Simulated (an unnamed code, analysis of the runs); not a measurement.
# A defect in a wire: (3,3) C nanotube, B in place of one C, part 4 of 4

Aim: how much does this defect scatter, and at which energies?

unnamed code; DFT PBE, plane waves, PAW; relaxation of a wire's period (the session's first sound run).

So far. Step 3 (The wire at its relaxed period): At the computed energy nearest the Fermi level there are 2 channels a spin, and the thermal average gives 1.99 G₀. Step 4 (Relaxation of the scattering region): The largest force component on a free atom ends at 0.033 eV/Å, under the limit of 0.06. B ends nearest to C at 1.51 Å, C at 1.51 Å and C at 1.54 Å.

## (5) The open system

This step: DFT PBE, plane waves, PAW; transmission of a junction in a wire (unnamed code).

The cell is now read as a scatterer between two semi-infinite leads, named by two sites one period apart. The scattering states in its self-consistent potential are matched to the leads' states at each energy. One point across is taken, as for a wire in vacuum.

File input.yaml:

```yaml
crystal:
  lattice:
    - [10.868, 0.0, 0.0]
    - [0.0, 10.806, 0.0]
    - [0.0, 0.0, 22.1983375192]
  atoms:
    - { symbol: C, position: [0.648270333, 0.625321483, -1.0e-10] }
    - { symbol: C, position: [0.693514289, 0.500080905, -1.0e-10] }
    - { symbol: C, position: [0.306485711, 0.499919095, 0.0555555559] }
    - { symbol: C, position: [0.351729667, 0.374678517, 0.0555555559] }
    - { symbol: C, position: [0.466301137, 0.6917572, 0.0555555559] }
    - { symbol: C, position: [0.596808716, 0.66874403, 0.0555555559] }
    - { symbol: C, position: [0.596793625, 0.331410626, 0.0555555559] }
    - { symbol: C, position: [0.68187081, 0.433551851, 0.0555555559] }
    - { symbol: C, position: [0.31812919, 0.566448149, -1.0e-10] }
    - { symbol: C, position: [0.403206375, 0.668589374, -1.0e-10] }
    - { symbol: C, position: [0.403191284, 0.33125597, -1.0e-10] }
    - { symbol: C, position: [0.533698863, 0.3082428, -1.0e-10] }
    - { symbol: C, position: [0.648270333, 0.625321483, 0.1111111109] }
    - { symbol: C, position: [0.693514289, 0.500080905, 0.1111111109] }
    - { symbol: C, position: [0.306485711, 0.499919095, 0.1666666669] }
    - { symbol: C, position: [0.351729667, 0.374678517, 0.1666666669] }
    - { symbol: C, position: [0.466301137, 0.6917572, 0.1666666669] }
    - { symbol: C, position: [0.596808716, 0.66874403, 0.1666666669] }
    - { symbol: C, position: [0.596793625, 0.331410626, 0.1666666669] }
    - { symbol: C, position: [0.68187081, 0.433551851, 0.1666666669] }
    - { symbol: C, position: [0.31812919, 0.566448149, 0.1111111109] }
    - { symbol: C, position: [0.403206375, 0.668589374, 0.1111111109] }
    - { symbol: C, position: [0.403191284, 0.33125597, 0.1111111109] }
    - { symbol: C, position: [0.533698863, 0.3082428, 0.1111111109] }
    - { symbol: C, position: [0.648270333, 0.625321483, 0.2222222219] }
    - { symbol: C, position: [0.693514289, 0.500080905, 0.2222222219] }
    - { symbol: C, position: [0.306485711, 0.499919095, 0.2777777779] }
    - { symbol: C, position: [0.351729667, 0.374678517, 0.2777777779] }
    - { symbol: C, position: [0.466301137, 0.6917572, 0.2777777779] }
    - { symbol: C, position: [0.596808716, 0.66874403, 0.2777777779] }
[... 72 atom lines left out ...]
    - { symbol: C, position: [0.596793625, 0.331410626, 0.9444444444] }
    - { symbol: C, position: [0.68187081, 0.433551851, 0.9444444444] }
    - { symbol: C, position: [0.31812919, 0.566448149, 0.8888888889] }
    - { symbol: C, position: [0.403206375, 0.668589374, 0.8888888889] }
    - { symbol: C, position: [0.403191284, 0.33125597, 0.8888888889] }
    - { symbol: C, position: [0.533698863, 0.3082428, 0.8888888889] }
kpoints:
  mp_grid: { grid: [1, 1, 4] }
scf:
  occupations: { method: fermi_dirac, width: 0.05 }
hamiltonian:
  xc: pbe
output:
  transmission:
    e_range: [-1.26, 1.26]
    de: 0.035
    kmesh: [1, 1]
    reduced_basis: true
    leads: [[96, 0]]
  dos: { projected: true, e_range: [-4, 3] }
  write_potential: true
  write_density: true
  volumetric_format: npy
  elf: true
basis:
  ecutwfc: "350 eV"
```

Started as:

```bash
$ dft run input.yaml --threads 4 --pin off --max-ram 16384MiB --backend cpu --events-out ev --progress --plain --runs-dir out
```

Numbers of over 12 decimals in the logs are rounded to 6 here.

Log:

```text
[...]
Crystal: 108 atoms, lattice volume = 2606.964 Å³
Basis set: ecut = 350 eV, 38787 PW (Γ)
Bands: 324, of which v1, the nominal top of the filled ones, is band 216 counted from 1 (215 counted from 0)
Symmetry: 1 space group operations
[...]
k-points: 3 of 4 (time reversal used)
[...]
SCF iter   1: F=—  HF=-26952.412295 eV  |F-HF|=—  |Δ(HF+E_count)|=         —  Δρ=6.36e-3  dr2=1.19e0  ethr=1.77e-3  ⟨swp⟩=8.0  Hψ=5073  notcnv=0  defer=235
[...]
SCF iter   8: F=-26952.330949 eV  HF=-26952.330949 eV  |F-HF|=2.05e-8  |Δ(HF+E_count)|=   3.42e-7  Δρ=8.09e-7  dr2=1.09e-8  ethr=2.32e-11  ⟨swp⟩=26.3  Hψ=7563  notcnv=0
SCF 1 converged in 8 iterations: F = -26952.330949 eV  dr2 = 1.09e-8
[...]
transmission: 4 of 37 steps passed
transmission: 8 of 37 steps passed
[...]
transmission: 37 of 37 steps passed
WARN: The output density's exchange-correlation potential varies sharply where the density is thin. Do not read a vacuum level from v_tot or v_xc, or from such a field of the output density. On a cell that repeats whose density bears no net charge and no dipole along the vacuum's axis use v_es (v_loc + v_h of the components); under efield.dipole_correction with no amplitude use v_es + v_field, which holds any externa [...]
SCF converged after 8 iterations
Free energy (F): -26952.330949 eV
[...]
Internal energy: -26952.267316 eV  (E = F + TS)
E sigma→0 (E₀):  -26952.299132 eV
Entropy (-TS):   -0.063633 eV (-0.589 meV/atom)
Fermi energy:    -0.112942 eV
[...]
--- Band table (eV) ---
  k-point 0: bands = [... 212 lower, -0.6147, -0.5859, -0.5784, -0.3995, 0.4764, 0.5048, 0.6683, 0.6980, ... 104 higher]
  k-point 1: bands = [... 212 lower, -0.9729, -0.7119, -0.3057, -0.1663, 0.2137, 0.4567, 0.7551, 0.7769, ... 104 higher]
  k-point 2: bands = [... 212 lower, -0.9831, -0.8086, -0.0895, -0.0300, 0.1344, 0.2101, 0.8972, 0.9007, ... 104 higher]
--- Transmission ---
  basis      : 861 plane waves across, 37 finite elements along
  points     : 1, standing for a mesh of 1 x 1
[...]
crystal 0  : C12, at the sites [96, 0], period 2.4665 Å, over 14.80 Å; its Hamiltonian steps by up to 26.9 meV: too much for a lead, lay more layers or, if its atoms are ordered, name the step of that order
[...]
filled         : 27.6 meV under the level at which it is neutral
    channels       : 2.000000e0 a spin
[...]
junction   : crystal 0 to crystal 0, -0.09 to 19.65 Å
    transmission   : 1.821488e0 a spin
    conductance    : 1.1825e14 S/m² at 300 K (1.1754e14 on every other energy)
    error estimate : 0.6 % from the energy spacing and 0.0 % from band edges of the leads and from resonances (wavevectors taken as independent; lower de), 3.2 % from the steps of its leads' Hamiltonians or their offsets (lay more layers), 0.2 % from the distance to neutral
    resistance     : 7.4562e-4 Ω µm² beyond half of each lead's own
```

The job ended after 20 min (4 threads of Arm Neoverse V2, shared host; peak memory 7.4 GiB; 75 min of CPU time).

Numbers from this step:

```yaml
energy_at_zero_smearing: -26952.2991 eV
transmission_at_the_energy_nearest_the_fermi_level_one_spin: 1.821
step_of_the_lead_s_hamiltonian: 26.9 meV
conductance_of_the_junction: 1.792 G₀
```

Table of transmission, one spin by energy, zero at the Fermi level:

| energy (eV) | transmission, one spin |
| --- | --- |
| -1.190 | 1.05 |
| -1.085 | 1.13 |
| -1.015 | 1.19 |
| -0.910 | 1.30 |
| -0.805 | 1.39 |
| -0.700 | 1.48 |
| -0.595 | 1.56 |
| -0.490 | 1.63 |
| -0.385 | 1.69 |
| -0.315 | 1.72 |
| -0.210 | 1.77 |
| -0.105 | 1.81 |
| 0.000 | 1.82 |
| 0.105 | 1.87 |
| 0.210 | 1.89 |
| 0.315 | 1.91 |
| 0.385 | 1.92 |
| 0.490 | 1.93 |
| 0.595 | 1.94 |
| 0.700 | 1.96 |
| 0.805 | 2.94 |
| 0.910 | 3.94 |
| 1.015 | 4.38 |
| 1.085 | 4.70 |
| 1.120 | 4.77 |
| 1.190 | 4.06 |

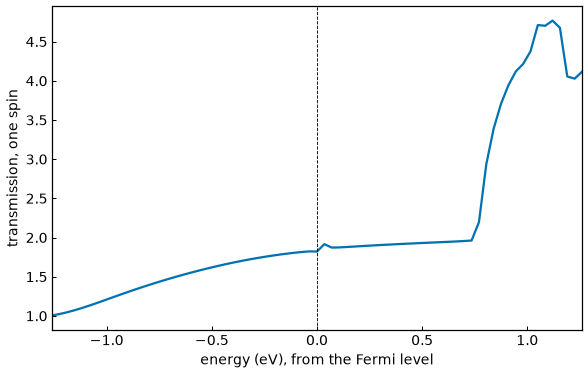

Transmission, one spin, plotted against energy.

The open channels of the lead, one spin by energy, zero at the Fermi level:

| energy (eV) | open channels of the lead, one spin |
| --- | --- |
| -1.190 | 2 |
| -1.085 | 2 |
| -1.015 | 2 |
| -0.910 | 2 |
| -0.805 | 2 |
| -0.700 | 2 |
| -0.595 | 2 |
| -0.490 | 2 |
| -0.385 | 2 |
| -0.315 | 2 |
| -0.210 | 2 |
| -0.105 | 2 |
| 0.000 | 2 |
| 0.105 | 2 |
| 0.210 | 2 |
| 0.315 | 2 |
| 0.385 | 2 |
| 0.490 | 2 |
| 0.595 | 2 |
| 0.700 | 2 |
| 0.805 | 6 |
| 0.910 | 6 |
| 1.015 | 6 |
| 1.085 | 6 |
| 1.190 | 5 |

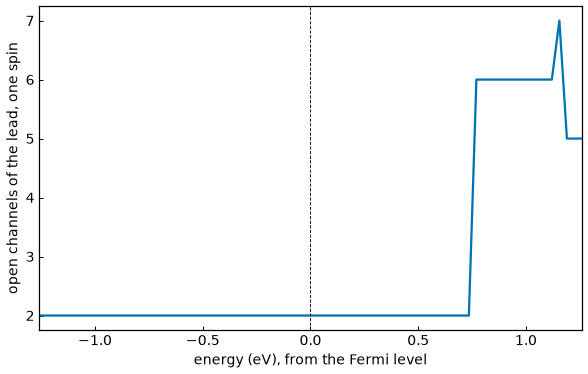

Open channels of the lead, one spin, plotted against energy.

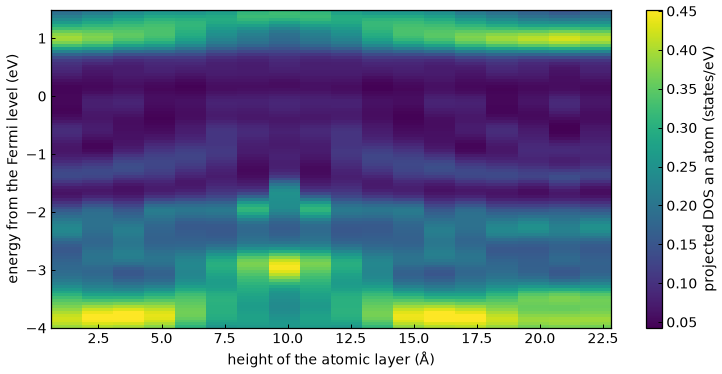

Projected DOS an atom over height of the atomic layer and energy from the Fermi level.  broadened by a Gaussian of 0.15 eV, since few k-points sample the long cell.

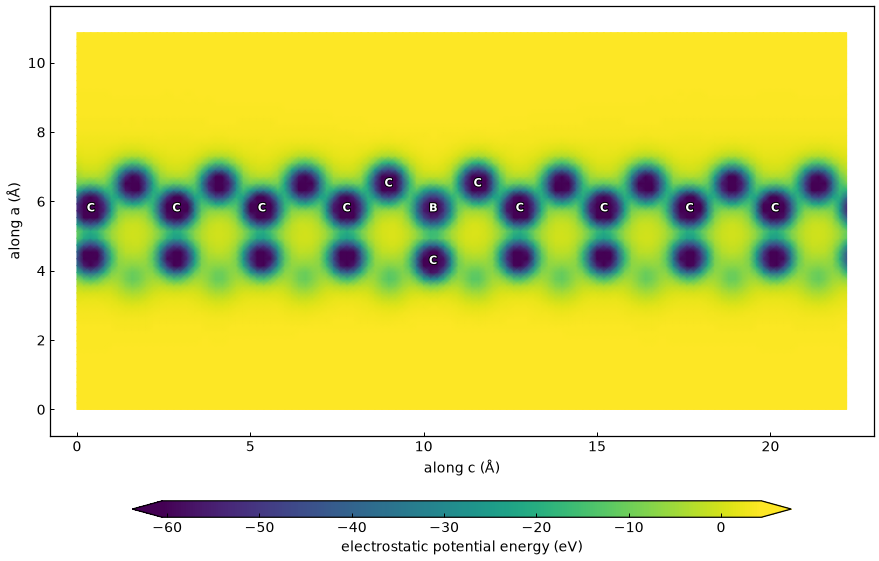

Electrostatic potential energy in the ca plane at fractional y = 0.308, with atoms of C and B within 0.2 Å of it. With pseudopotentials it is smooth inside the atoms' cores, unlike the true potential.

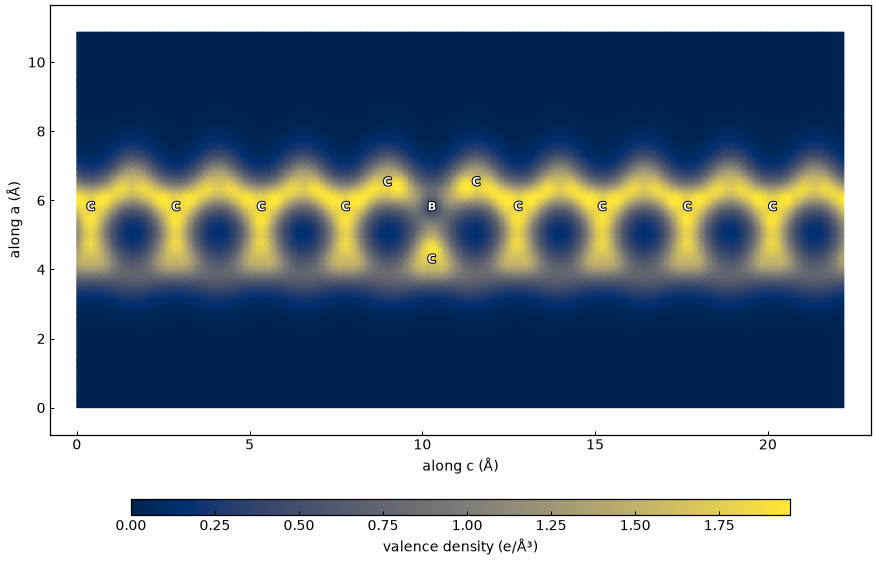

Valence density in the ca plane at fractional y = 0.308, with atoms of C and B within 0.2 Å of it. It is the smooth field of the valence electrons, not physical close to the nuclei.

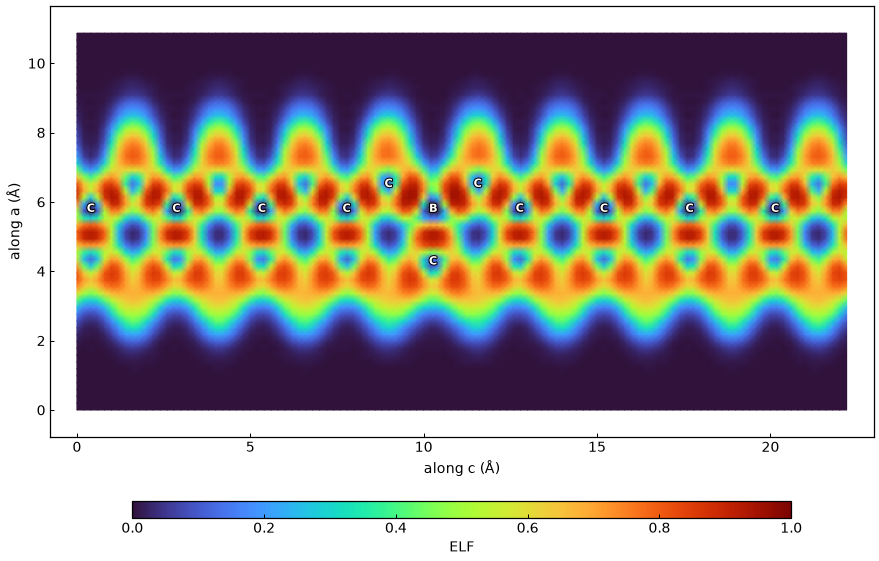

ELF in the ca plane at fractional y = 0.308, with atoms of C and B within 0.2 Å of it. It is the smooth field of the valence electrons, not physical close to the nuclei.

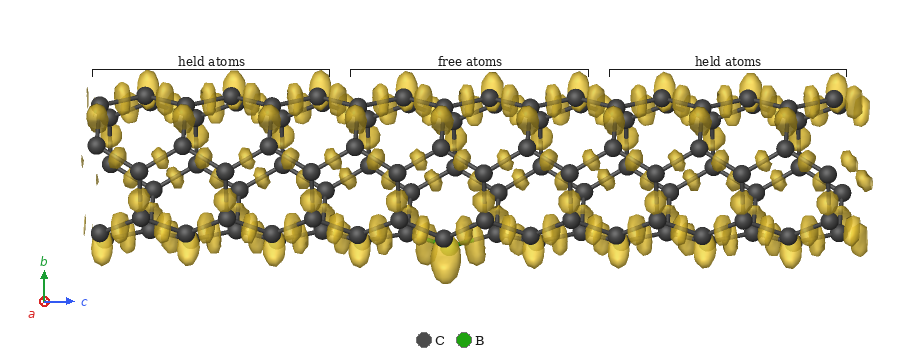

Surface of ELF = 0.85.

By hand: the program gives 1.1825 × 10^14 S/m² over the cell's cross-section of 117.44 Å² = 1.174 × 10^-18 m², so one cell conducts 1.389 × 10^-4 S. Divided by G0 = 2e²/h = 7.748 × 10^-5 S this is 1.79 G0, a resistance of 7.20 kΩ.

The conductance is 1.79 G₀, with 2 channels a spin open in the lead. The lead's Hamiltonian steps by 26.9 meV, which the program calls too much for a lead.

## (6) Landauer integrals

This step: Landauer integrals over the computed T(E), interpolated linearly between its energies (analysis of the runs above).

Conductance and thermopower are moments of T(E) over the thermal window; sliding the window along E stands for a gate that leaves T(E) rigid.

This step gave:

| Quantity | Value |
| --- | --- |
| conductance at 300 K, interpolated from T(E) | 1.848 G₀ |
| thermopower at 300 K | -2.220 μV/K |
| Lorenz number over L0 | 0.9987 |

T(E) held rigid; rough near sharp steps of T(E). Table of conductance at 300 K by shift of the leads' level:

```csv
shift of the leads' level (eV),conductance at 300 K (G₀)
-0.900,1.30
-0.750,1.44
-0.600,1.55
-0.500,1.62
-0.350,1.71
-0.200,1.77
-0.050,1.82
0.050,1.87
0.200,1.89
0.350,1.91
0.500,1.93
0.600,1.94
0.750,2.25
0.900,3.81
```

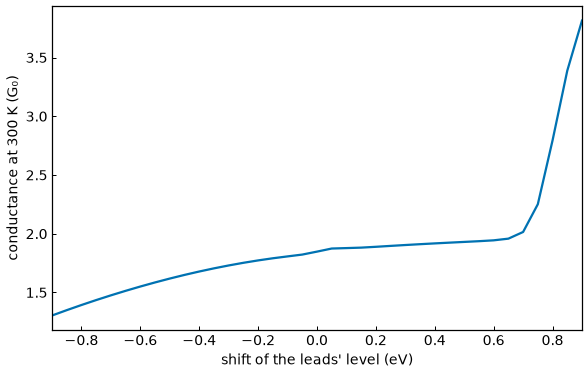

Conductance at 300 K against shift of the leads' level.

T(E) held rigid; rough near sharp steps of T(E). Thermopower at 300 K against shift of the leads' level:

| shift of the leads' level (eV) | thermopower at 300 K (μV/K) |
| --- | --- |
| -0.900 | -5.19 |
| -0.750 | -4.20 |
| -0.600 | -3.38 |
| -0.500 | -2.89 |
| -0.350 | -2.22 |
| -0.200 | -1.59 |
| -0.050 | -1.54 |
| 0.050 | -1.08 |
| 0.200 | -0.573 |
| 0.350 | -0.529 |
| 0.500 | -0.474 |
| 0.600 | -0.916 |
| 0.750 | -25.2 |
| 0.900 | -13.6 |

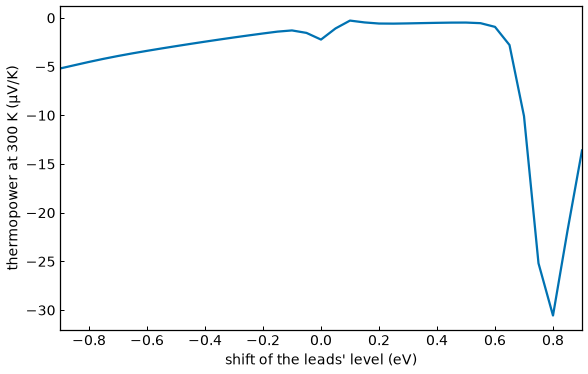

Thermopower at 300 K against shift of the leads' level.

The two levels move by half the bias each and T(E) is held rigid. The current from the zero-bias T(E) by bias:

```csv
bias (V),current from the zero-bias T(E) (μA)
0.000,0
0.100,14.3
0.200,28.6
0.300,42.9
0.400,57.1
0.500,71.3
0.600,85.4
0.700,99.4
0.800,113
0.900,127
1.000,141
1.100,155
1.200,168
1.300,182
1.400,195
1.500,209
1.600,224
1.700,242
1.800,261
1.900,281
```

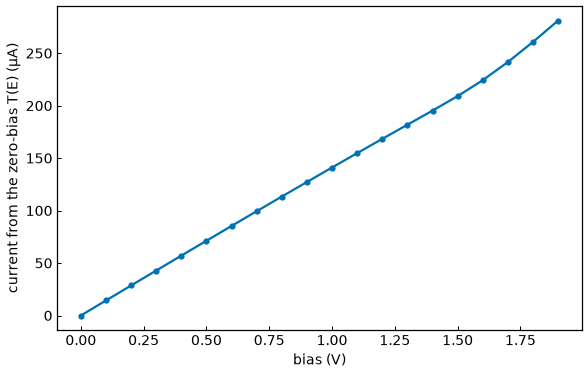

Current from the zero-bias T(E) against bias.

By hand, Mott's formula: S = −(π²k²T/3e) d ln T/dE, and π²k²T/3e = 7.33 μV/K × eV at 300 K. The computed T is 1.82 at -0.070 eV and 1.87 at +0.070 eV, so d ln T/dE ≈ 0.216 per eV and S ≈ -1.58 μV/K, against -2.22 from the integrals.

The thermopower is -2.22 μV/K. The Lorenz ratio is 1.00, where the Wiedemann-Franz law gives 1. Moving the level by up to 0.1 eV either way gives -2.2 to -0.27 μV/K.

## (7) Outcome

- conductance of the perfect wire: 1.99 G₀
- conductance, B in place of one C: 1.79 G₀
- thermopower, B in place of one C: -2.22 μV/K

What this shows: Summed over the computed window, 76 % of the lead's open channels pass the defect; the conductance at 300 K is 1.79 G₀. With B in place of one C, 91 % of the conductance of that run's own lead (1.97 G₀) is left, so it scatters little at the Fermi level. A plain interpolation of the computed T(E) gives 1.85 G₀ for that run; the program's 1.79 G₀ comes from its own average, which also places band edges between the computed energies. Transport is coherent and elastic here: the atoms are frozen, so scattering by vibrations plays no part. The free region is short: held atoms still bear up to 0.8 eV/Å after a relaxation. In 1 run the program finds the step of the lead's Hamiltonian too large, so longer leads may change the transmission. A cutoff under the files' recommended one was taken to save time; its effect on T(E) was not tested here. A cell with an odd number of electrons ran without spin; a level of the scatterer near the Fermi level could split if spin were allowed.

[Logs are printed without paths, hosts, clocks, repeated set-up lines and the standing remarks that a program may print on its own settings, such as how far it seeks lower states.]

[Hosts, paths, dates, database ids (printed as entryN), source tags and the programs' standing remarks are cut or masked in the printed files.]
